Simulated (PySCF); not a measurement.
C$_{4}$H$_{10}$OSi$_{3}$

Input

```
{"job": {"kind": "nmr", "xc": "PBE0", "basis": "pcSseg-1"}, "charge": 0, "multiplicity": 1}
C     -1.992782     1.928498     0.321468
Si    -1.070591     1.014640    -1.072653
C     -1.271443    -0.877792    -0.930240
C     -0.026100    -1.329499    -0.693057
C      0.365661    -2.689261    -0.410784
O      1.381525    -2.985078     0.179562
Si     1.119936     0.205832    -0.628013
Si     2.336051     0.366286     1.334250
H     -1.795498     2.995069     0.280877
H     -1.683791     1.571851     1.299413
H     -3.067523     1.792233     0.244216
H     -1.618995     1.507695    -2.350672
H     -2.142941    -1.518901    -0.961425
H     -0.326575    -3.478957    -0.776188
H      1.970807     0.162815    -1.837984
H      2.811593     1.749947     1.481501
H      3.510747    -0.499204     1.401394
H      1.491158     0.090143     2.500014
```

Run with:

```sh
OMP_NUM_THREADS=1 python probes_run.py task.json out
```

Geometry: GFN2-xTB.

The calculation used PBE0/pcSseg-1, SCF density, gas phase, non-relativistic (PySCF).

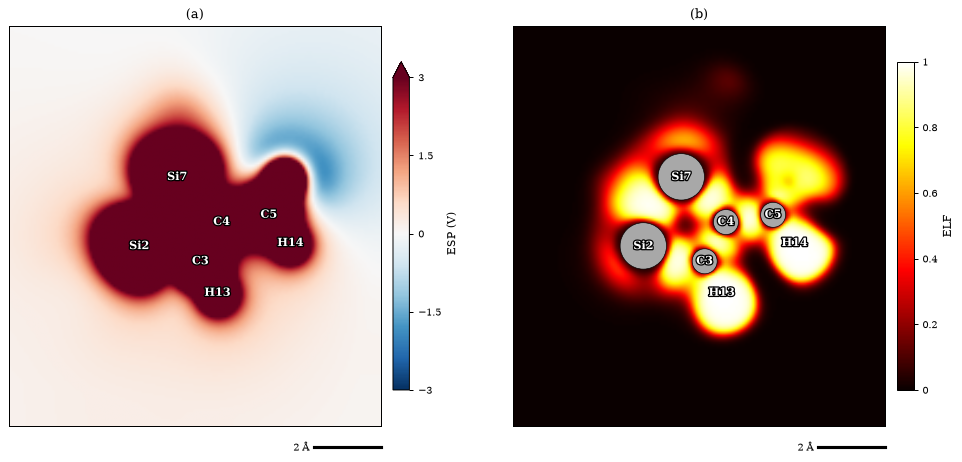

Figure 1. (a) electrostatic potential; (b) ELF on the plane of atoms Si2, Si7 and C4. Grey discs cover the atomic cores in the ELF map.

Read the bonding off the picture.

The plane passes through Si, C and H nuclei.
C–C (1.35 Å): the ELF peaks at about 0.90 between the atoms: a covalent bond.
C–Si (1.91 Å): the ELF peaks at about 0.95 between the atoms, as expected for a shared electron pair.
C–H (1.08 Å): the ELF climbs to about 1 towards the hydrogen, as it does in any bond to H; an ordinary covalent bond to hydrogen.
C–C (1.44 Å): the ELF peaks at about 0.95 between the atoms: a covalent bond.
Si–Si (2.38 Å): the ELF peaks at about 0.95 between the atoms: a shared electron pair.
The ELF also peaks beside O6, away from the bonds: lone-pair regions.
In this plane, outside the dense part of the molecule, the potential is most negative (−1.8 V) near O6, which lies off the plane.

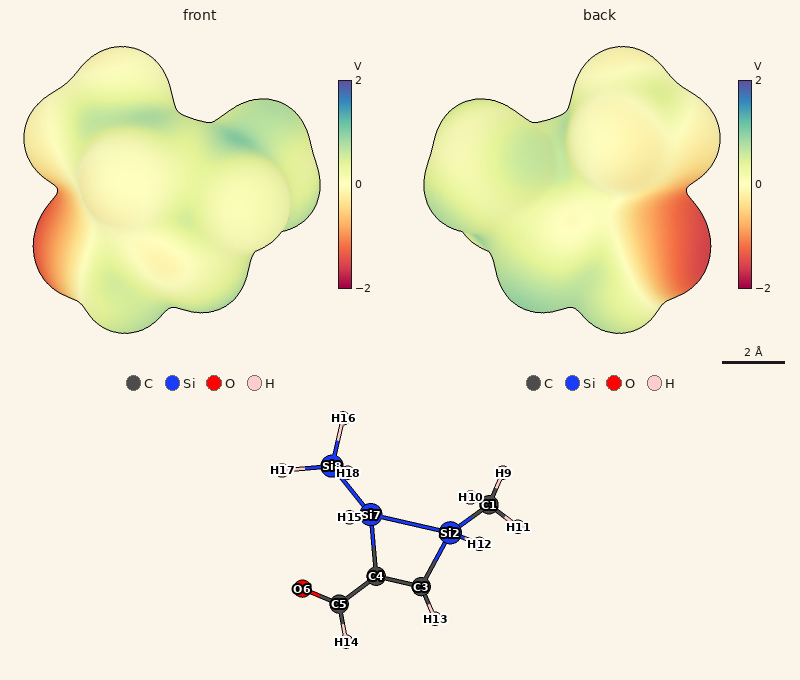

Figure 2. The electrostatic potential painted on the density surface at 0.001 e/bohr³, seen from the front and from behind; red is negative and blue positive. The bare structure is drawn below in the same view.

Describe the electrostatic potential map.

The most negative region (about −1.5 V) lies over O6, the most positive (about +0.9 V) over Si2 and H13. O6 is a likely acceptor of a hydrogen bond.

How polar is the molecule by this calculation?

Its dipole moment is 3.16 D.

The PBE0/pcSseg-1 NMR shielding run behind this (18 atoms in its input) took 2.8 min on one thread of Intel Xeon at 2.5 GHz, with a peak memory of 0.94 GiB. The host was shared, so the time is rough.
